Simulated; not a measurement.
Nudged elastic band, with input and output: C2H6S2

The run: nudged elastic band of C2H6S2. Method and program: RKS BLYP-D4/cc-pVDZ.

It belongs to a series of runs on one base structure; here: band between the two ends. Figures and captions count atoms from 1; the log counts them from 0 in places.

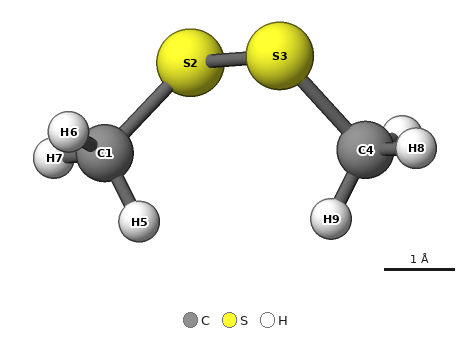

**Figure 1.** The starting structure (ball-and-stick view, seen at a tilt; atoms are numbered from 1 in the order of the input). Bond lengths as drawn: C–H 1.11 Å, C–S 1.86 Å and S–S 2.11 Å.

## Key numbers

```tsv
quantity	value
outcome	converged
highest image above the start	2.983 eV
highest image above the end	0.974 eV
hardware	2 threads of AMD EPYC (Zen 5), 16 GiB of memory available, shared host
wall time	50 s (CPU time 95 s)
peak memory	0.15 GiB
```

## Remarks

Whether the highest image is a saddle point, and of what order, was not checked.

## The input
```yaml
crystal:
  periodic: [false, false, false]
  atoms:
    - { symbol: C, position_ang: [-1.083709, 1.535405, -0.321253] }
    - { symbol: S, position_ang: [0.763015, 1.402916, -0.16979] }
    - { symbol: S, position_ang: [0.990632, -0.131193, 1.265022] }
    - { symbol: C, position_ang: [0.937895, -1.665649, 0.219338] }
    - { symbol: H, position_ang: [-1.516266, 0.598753, -0.720752] }
    - { symbol: H, position_ang: [-1.533912, 1.783373, 0.657697] }
    - { symbol: H, position_ang: [-1.269481, 2.360327, -1.038841] }
    - { symbol: H, position_ang: [1.087792, -2.513056, 0.918898] }
    - { symbol: H, position_ang: [-0.044522, -1.771616, -0.278254] }
    - { symbol: H, position_ang: [1.751656, -1.650559, -0.529065] }
basis:
  gaussian: { orbitals: cc-pVDZ }
hamiltonian:
  xc: blyp
  dispersion: d4
neb:
  order_check: false
  images: 5
  f_tol: 0.05
  max_iterations: 60
  final_atoms:
    - { symbol: C, position_ang: [-1.42753902, 1.05437125, -0.1090615] }
    - { symbol: S, position_ang: [0.06759743, 1.74200856, 0.24616082] }
    - { symbol: S, position_ang: [1.91349133, 0.07461988, 0.65018045] }
    - { symbol: C, position_ang: [0.8569966, -1.34997375, 0.20155831] }
    - { symbol: H, position_ang: [-1.61216284, 0.54354732, -1.06189011] }
    - { symbol: H, position_ang: [-2.07158481, 0.85383477, 0.75640864] }
    - { symbol: H, position_ang: [0.51725163, 1.94691715, -1.03247546] }
    - { symbol: H, position_ang: [0.90884451, -2.12633904, 0.98934455] }
    - { symbol: H, position_ang: [-0.20964264, -1.00405704, 0.13997804] }
    - { symbol: H, position_ang: [1.13984782, -1.78622812, -0.77720374] }
  initial_path:
    images:
      - { positions_ang: [[-1.083709, 1.535405, -0.321253], [0.763015, 1.402916, -0.16979], [0.990632, -0.131193, 1.265022], [0.937895, -1.665649, 0.219338], [-1.516266, 0.598753, -0.720752], [-1.533912, 1.783373, 0.657697], [-1.269481, 2.360327, -1.038841], [1.087792, -2.513056, 0.918898], [-0.044522, -1.771616, -0.278254], [1.751656, -1.650559, -0.529065]] }
      - { positions_ang: [[-1.13594951, 1.46878976, -0.28673841], [0.67990368, 1.39846143, -0.18895016], [0.96790505, -0.10264475, 1.23248886], [0.94530456, -1.62618777, 0.20789467], [-1.56752387, 0.5294677, -0.66444427], [-1.5828848, 1.73789069, 0.69267685], [-0.97978782, 2.37222493, -1.08578557], [1.11117688, -2.47368372, 0.88923524], [-0.06540635, -1.74530911, -0.24427829], [1.71036219, -1.61030816, -0.54909891]] }
      - { positions_ang: [[-1.18819003, 1.40217452, -0.25222383], [0.59679235, 1.39400685, -0.20811032], [0.94517809, -0.0740965, 1.19995573], [0.95271413, -1.58672654, 0.19645135], [-1.61878174, 0.46018241, -0.60813655], [-1.63185761, 1.69240837, 0.72765669], [-0.69009465, 2.38412287, -1.13273014], [1.13456177, -2.43431143, 0.85957248], [-0.0862907, -1.71900222, -0.21030259], [1.66906838, -1.57005733, -0.56913282]] }
      - { positions_ang: [[-1.24043054, 1.33555928, -0.21770924], [0.51368103, 1.38955228, -0.22727048], [0.92245114, -0.04554824, 1.16742259], [0.96012369, -1.54726532, 0.18500802], [-1.67003961, 0.39089711, -0.55182882], [-1.68083041, 1.64692606, 0.76263654], [-0.40040147, 2.3960208, -1.17967472], [1.15794665, -2.39493915, 0.82990972], [-0.10717505, -1.69269533, -0.17632688], [1.62777457, -1.52980649, -0.58916674]] }
      - { positions_ang: [[-1.30280003, 1.24182993, -0.18149333], [0.36498649, 1.50703771, -0.06946005], [1.25279787, -0.0054922, 0.99500855], [0.92574799, -1.48150146, 0.19052478], [-1.65074736, 0.44178052, -0.72184925], [-1.81108188, 1.3825623, 0.76056057], [-0.09451711, 2.24631959, -1.1306083], [1.0749126, -2.30540578, 0.88305466], [-0.14133091, -1.46314923, -0.07089191], [1.46513232, -1.61528037, -0.65184574]] }
      - { positions_ang: [[-1.36516953, 1.14810059, -0.14527741], [0.21629196, 1.62452314, 0.08835039], [1.5831446, 0.03456384, 0.8225945], [0.8913723, -1.4157376, 0.19604154], [-1.6314551, 0.49266392, -0.89186968], [-1.94133334, 1.11819853, 0.75848461], [0.21136726, 2.09661837, -1.08154188], [0.99187855, -2.21587241, 0.93619961], [-0.17548678, -1.23360313, 0.03454306], [1.30249007, -1.70075424, -0.71452474]] }
      - { positions_ang: [[-1.42753902, 1.05437125, -0.1090615], [0.06759743, 1.74200856, 0.24616082], [1.91349133, 0.07461988, 0.65018045], [0.8569966, -1.34997375, 0.20155831], [-1.61216284, 0.54354732, -1.06189011], [-2.07158481, 0.85383477, 0.75640864], [0.51725163, 1.94691715, -1.03247546], [0.90884451, -2.12633904, 0.98934455], [-0.20964264, -1.00405704, 0.13997804], [1.13984782, -1.78622812, -0.77720374]] }
```

Command:
```bash
dft run input.yaml --threads 2 --pin off --max-ram 3072MiB --backend cpu --events-out ev --progress --plain --runs-dir out
```

## Log
```
Engine: dft, x86_64-unknown-linux-gnu
Functional definition: BLYP
  parameter beta = 0.0042
  parameter a = 0.04918
  parameter b = 0.132
  parameter c = 0.2533
  parameter d = 0.349
  exchange = b88_x(beta = beta)
  correlation = lyp_c(a = a, b = b, c = c, d = d)
1210 factors; their error is unknown
mean field evaluation 1: about -23830.5968 eV, gradient 6.5e1 eV
mean field evaluation 2: about -23811.1659 eV, gradient 1.0e2 eV
mean field evaluation 4: about -23841.1367 eV, gradient 4.8e0 eV
mean field evaluation 8: about -23841.2161 eV, gradient 5.3e-2 eV
mean field evaluation 16: about -23841.1722 eV, gradient 1.9e-4 eV
mean field -23841.17219825 eV, -876.1469181586 hartree, gradient 5.4e-5 eV, S^2 0.000000; 0 other end points of the search recorded, 0 dependent functions left out
the calculation of the forces begins
reference -23841.17251325 eV, -876.1469297348 hartree; 25, 25 occupied and 69, 69 virtual orbitals, 1210 factors
1210 factors; their error is unknown
mean field evaluation 32: about -23839.1472 eV, gradient 1.1e-2 eV
mean field -23839.14715972 eV, -876.0724993652 hartree, gradient 7.2e-5 eV, S^2 0.000000; 0 other end points of the search recorded, 0 dependent functions left out
[... from here on the field's lines of each further geometry are left out, up to the last ...]
NEB iter   1: max|band force component| = 4.003e0 eV/Å  barrier→ = 4.4705 eV  barrier← = 2.4622 eV  Δτ_max = 0.1965 Å  (201 SCF iters)
NEB iter   2: max|band force component| = 1.975e0 eV/Å  barrier→ = 3.2769 eV  barrier← = 1.2686 eV  Δτ_max = 0.1962 Å  (169 SCF iters)
NEB iter   3: max|band force component| = 2.048e0 eV/Å  barrier→ = 2.8644 eV  barrier← = 0.8561 eV  Δτ_max = 0.1935 Å  (164 SCF iters)
NEB iter   4: max|band force component| = 1.602e0 eV/Å  barrier→ = 2.7540 eV  barrier← = 0.7457 eV  Δτ_max = 0.2000 Å  (168 SCF iters)
NEB iter   5: max|band force component| = 1.205e0 eV/Å  barrier→ = 3.0205 eV  barrier← = 1.0121 eV  Δτ_max = 0.1559 Å  (163 SCF iters)
NEB iter   6: max|band force component| = 6.940e-1 eV/Å  barrier→ = 2.8120 eV  barrier← = 0.8036 eV  Δτ_max = 0.0732 Å  (150 SCF iters)
NEB iter   7: max|band force component| = 5.517e-1 eV/Å  barrier→ = 2.6135 eV  barrier← = 0.6051 eV  Δτ_max = 0.0356 Å  (151 SCF iters)
NEB iter   8: max|band force component| = 1.137e0 eV/Å  barrier→ = 2.6142 eV  barrier← = 0.6059 eV  CI = image 4  Δτ_max = 0.1936 Å  (152 SCF iters)
NEB iter   9: max|band force component| = 9.644e-1 eV/Å  barrier→ = 2.8382 eV  barrier← = 0.8299 eV  CI = image 4  Δτ_max = 0.1925 Å  (157 SCF iters)
NEB iter  10: max|band force component| = 6.653e-1 eV/Å  barrier→ = 3.0066 eV  barrier← = 0.9983 eV  CI = image 4  Δτ_max = 0.1942 Å  (157 SCF iters)
NEB iter  11: max|band force component| = 8.686e-1 eV/Å  barrier→ = 3.0327 eV  barrier← = 1.0244 eV  CI = image 4  Δτ_max = 0.1017 Å  (156 SCF iters)
NEB iter  12: max|band force component| = 3.749e-1 eV/Å  barrier→ = 3.0111 eV  barrier← = 1.0028 eV  CI = image 4  Δτ_max = 0.1518 Å  (150 SCF iters)
NEB iter  13: max|band force component| = 2.281e-1 eV/Å  barrier→ = 2.9898 eV  barrier← = 0.9815 eV  CI = image 4  Δτ_max = 0.0402 Å  (151 SCF iters)
NEB iter  14: max|band force component| = 1.254e-1 eV/Å  barrier→ = 2.9842 eV  barrier← = 0.9759 eV  CI = image 4  Δτ_max = 0.0327 Å  (148 SCF iters)
NEB iter  15: max|band force component| = 1.300e-1 eV/Å  barrier→ = 2.9843 eV  barrier← = 0.9760 eV  CI = image 4  Δτ_max = 0.0164 Å  (148 SCF iters)
the calculation of the forces begins
reference -23838.99588442 eV, -876.0669401005 hartree; 25, 25 occupied and 69, 69 virtual orbitals, 1210 factors
1210 factors; their error is unknown
mean field evaluation 768: about -23838.1775 eV, gradient 7.8e-5 eV
mean field -23838.17747224 eV, -876.0368640077 hartree, gradient 1.1e-5 eV, S^2 0.000000; 1 other end points of the search recorded, 0 dependent functions left out
the calculation of the forces begins
reference -23838.17779310 eV, -876.0368757991 hartree; 25, 25 occupied and 69, 69 virtual orbitals, 1210 factors
NEB iter  16: max|band force component| = 4.740e-2 eV/Å  barrier→ = 2.9826 eV  barrier← = 0.9743 eV  CI = image 4  Δτ_max = 0.0000 Å  (299 SCF iters)
```

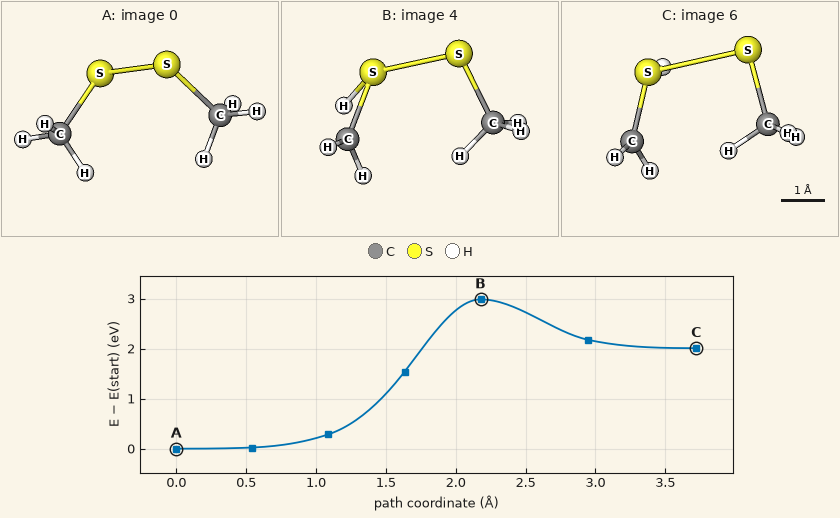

**Figure 2.** Images of the last band (counted from 0; ball-and-stick, seen at a tilt) above the energy along the path; the line is a cubic interpolation that uses the forces. The highest image is number 4, 2.983 eV above the start and 0.974 eV above the end (the climbing image); the end lies 2.008 eV above the start. The path is 3.72 Å long. The band converged in 16 iterations.

```
Total energy: -23838.66927265 eV, -876.0549373396 hartree
Atom 0 at    -1.277168     1.217566    -0.106543 Å, force     0.012969     0.006140    -0.000804 eV/Å
Atom 1 at     0.403309     1.652274     0.036650 Å, force    -0.031288     0.009603    -0.023135 eV/Å
Atom 2 at     1.648650    -0.026831     1.080778 Å, force     0.015925     0.003920    -0.000868 eV/Å
Atom 3 at     0.913920    -1.475318     0.211938 Å, force    -0.003565    -0.023784    -0.018232 eV/Å
Atom 4 at    -1.593508     0.597470    -0.957368 Å, force     0.010573    -0.002155    -0.010479 eV/Å
Atom 5 at    -1.937840     1.254728     0.778013 Å, force     0.002880     0.001328    -0.004571 eV/Å
Atom 6 at    -0.337972     2.055329    -1.203969 Å, force    -0.000086    -0.009100     0.037295 eV/Å
Atom 7 at     0.919638    -2.331328     0.914677 Å, force    -0.003562     0.005017     0.006468 eV/Å
Atom 8 at    -0.143291    -1.256167    -0.052567 Å, force     0.000897     0.005295     0.004696 eV/Å
Atom 9 at     1.487363    -1.739022    -0.698609 Å, force    -0.004742     0.003736     0.009632 eV/Å
Dipole moment:    -0.353874    -0.087777    -0.300625 e Å
this run last wrote the band of iteration 16 to [file]
```

## The last band as extended XYZ (Å, eV, eV/Å)
```
10
Properties=species:S:1:pos:R:3:forces:R:3 image=0 energy=-23841.65155
C    -1.0837    1.5354   -0.3213   -0.0001   0.0023   0.0005
S     0.7630    1.4029   -0.1698   -0.0039   0.0029  -0.0017
S     0.9906   -0.1312    1.2650    0.0007  -0.0051   0.0001
C     0.9379   -1.6656    0.2193    0.0022  -0.0008   0.0008
H    -1.5163    0.5988   -0.7208    0.0015  -0.0026  -0.0018
H    -1.5339    1.7834    0.6577    0.0007  -0.0006   0.0007
H    -1.2695    2.3603   -1.0388    0.0017   0.0009  -0.0002
H     1.0878   -2.5131    0.9189    0.0010   0.0008   0.0014
H    -0.0445   -1.7716   -0.2783   -0.0034   0.0009   0.0007
H     1.7517   -1.6506   -0.5291   -0.0005   0.0014  -0.0004
10
Properties=species:S:1:pos:R:3:forces:R:3 image=1 energy=-23841.62800
C    -1.0269    1.4329   -0.3240    0.0103   0.0222  -0.0107
S     0.8134    1.4854   -0.0903    0.0166  -0.0116  -0.0375
S     1.1531   -0.0858    1.2852   -0.0733   0.0065   0.0144
C     0.8703   -1.5763    0.2194   -0.0053  -0.0176   0.0015
H    -1.3364    0.4900   -0.8151    0.0090   0.0073   0.0170
H    -1.5640    1.5634    0.6343    0.0494   0.0203   0.0151
H    -1.2497    2.2787   -1.0044   -0.0529   0.0226   0.0030
H     0.9859   -2.4556    0.8841    0.0229  -0.0138   0.0000
H    -0.1626   -1.5591   -0.1760    0.0002  -0.0576  -0.0223
H     1.6001   -1.6248   -0.6103    0.0232   0.0219   0.0195
10
Properties=species:S:1:pos:R:3:forces:R:3 image=2 energy=-23841.36439
C    -1.0674    1.3508   -0.2880    0.1893   0.0868  -0.1041
S     0.7491    1.5264    0.0346    0.2789  -0.0698  -0.1345
S     1.4467   -0.0872    1.2214   -0.3006  -0.0337   0.1801
C     0.8860   -1.5254    0.2092   -0.0345  -0.0726  -0.0014
H    -1.3766    0.4568   -0.8675    0.2889  -0.1632   0.1384
H    -1.7418    1.4851    0.5867    0.2357   0.1912  -0.1296
H    -1.0676    2.1894   -1.0126   -0.7361   0.2171   0.1024
H     0.9152   -2.3972    0.8901    0.0409  -0.0874  -0.0353
H    -0.1650   -1.3416   -0.0805   -0.0228  -0.1446  -0.0425
H     1.5046   -1.7083   -0.6903    0.0603   0.0760   0.0266
10
Properties=species:S:1:pos:R:3:forces:R:3 image=3 energy=-23840.11473
C    -1.1676    1.3046   -0.2332    0.7327   0.6115  -0.9242
S     0.5984    1.5638    0.0939    1.3638  -0.6200   0.4212
S     1.6072   -0.0493    1.1211   -0.2984  -0.0823   0.3361
C     0.9096   -1.4892    0.2057   -0.0196  -0.1207  -0.0590
H    -1.5313    0.5242   -0.9284    0.4536  -0.5771   0.1738
H    -1.8710    1.3752    0.6580    0.4342   0.7972  -0.9096
H    -0.7178    2.0691   -1.0631   -2.7712   0.0762   1.0213
H     0.9185   -2.3429    0.9100    0.0473  -0.0518  -0.0162
H    -0.1446   -1.2672   -0.0533    0.0323  -0.0762  -0.0072
H     1.4815   -1.7398   -0.7077    0.0252   0.0432  -0.0363
10
Properties=species:S:1:pos:R:3:forces:R:3 image=4 energy=-23838.66895
C    -1.2772    1.2176   -0.1065    0.0130   0.0061  -0.0008
S     0.4033    1.6523    0.0367   -0.0313   0.0096  -0.0231
S     1.6486   -0.0268    1.0808    0.0159   0.0039  -0.0009
C     0.9139   -1.4753    0.2119   -0.0036  -0.0238  -0.0182
H    -1.5935    0.5975   -0.9574    0.0106  -0.0022  -0.0105
H    -1.9378    1.2547    0.7780    0.0029   0.0013  -0.0046
H    -0.3380    2.0553   -1.2040   -0.0001  -0.0091   0.0373
H     0.9196   -2.3313    0.9147   -0.0036   0.0050   0.0065
H    -0.1433   -1.2562   -0.0526    0.0009   0.0053   0.0047
H     1.4874   -1.7390   -0.6986   -0.0047   0.0037   0.0096
10
Properties=species:S:1:pos:R:3:forces:R:3 image=5 energy=-23839.47762
C    -1.4481    1.2026   -0.0636   -0.1885   0.0015   0.0650
S     0.1316    1.7541    0.1197   -0.2805   0.0854   0.0907
S     1.7365    0.0297    0.9459    0.1096   0.0581  -0.1525
C     0.9211   -1.4345    0.1916   -0.0082   0.0442  -0.0206
H    -1.7099    0.6138   -0.9510   -0.1276   0.0123   0.0074
H    -2.0307    1.1123    0.8578   -0.0968  -0.1455   0.0950
H     0.2593    1.8938   -1.2412    0.6413  -0.1665  -0.0837
H     0.9227   -2.2724    0.9187    0.0029   0.0720   0.0118
H    -0.1464   -1.2001   -0.0440    0.0020   0.0589   0.0208
H     1.4468   -1.7505   -0.7309   -0.0541  -0.0203  -0.0340
10
Properties=species:S:1:pos:R:3:forces:R:3 image=6 energy=-23839.64324
C    -1.4275    1.0544   -0.1091   -0.0017  -0.0074  -0.0185
S     0.0676    1.7420    0.2462   -0.0054  -0.0005   0.0041
S     1.9135    0.0746    0.6502    0.0017   0.0023  -0.0002
C     0.8570   -1.3500    0.2016    0.0037   0.0042   0.0028
H    -1.6122    0.5435   -1.0619   -0.0012   0.0016   0.0067
H    -2.0716    0.8538    0.7564    0.0071   0.0048   0.0058
H     0.5173    1.9469   -1.0325    0.0020   0.0013   0.0031
H     0.9088   -2.1263    0.9893    0.0019  -0.0053   0.0051
H    -0.2096   -1.0041    0.1400   -0.0074   0.0021  -0.0036
H     1.1398   -1.7862   -0.7772   -0.0007  -0.0031  -0.0055
```
